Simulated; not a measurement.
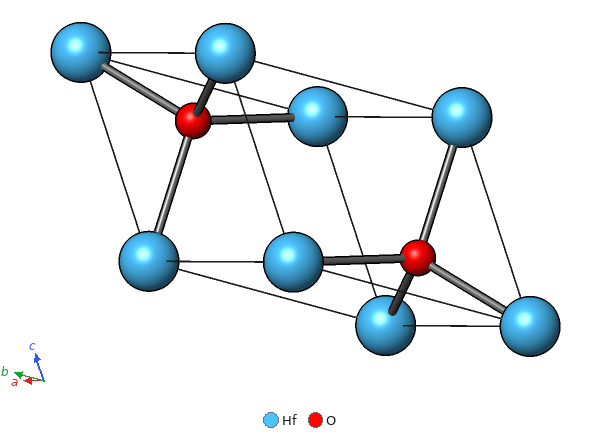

The image is a ball-and-stick drawing of a crystal, viewed from a general direction. One simulation cell is framed, with atoms on its boundary repeated.

Input used:
```yaml
crystal:
  lattice:
    - [0.0, 2.4280150265, 2.5705650798]
    - [2.4280150265, 0.0, 2.5705650798]
    - [2.4280150265, 2.4280150265, 0.0]
  atoms:
    - { symbol: Hf, position: [0.0, 0.0, 0.0] }
    - { symbol: O, position: [0.25, 0.25, 0.25] }
    - { symbol: O, position: [0.75, 0.75, 0.75] }
kpoints:
  mp_grid: { grid: [8, 8, 8] }
hamiltonian:
  xc: r2scan
scf:
  occupations: { method: fixed }
dielectric: {}
```
Run as:
```sh
dft run input.yaml --threads 2 --pin off --max-ram 20275MiB --backend cpu --events-out ev --progress --plain --runs-dir out
```

Setup: DFT, r2SCAN, plane waves, PAW; a 500 eV plane-wave basis, 8×8×8 k-mesh, no spin polarisation.

### What does the calculation say: metal or gapped?

An insulator at this level, with a gap of 3.80 eV, indirect; the smallest direct gap is 4.06 eV.

### How large is ε∞?

ε∞ averages 4.9.

Provenance: a structure type filled with these elements by a generator (whether the compound takes this form wasn't checked). The cell was then strained or its atoms displaced on purpose. The program was used for an electronic-structure calculation on it.

Run time: the run behind this (3 atoms in its input) took 47 s (wall time) on 2 threads of AMD EPYC 7R13 (Zen 3), with a peak memory of 1.1 GiB. The host was shared, and the program was a development build.
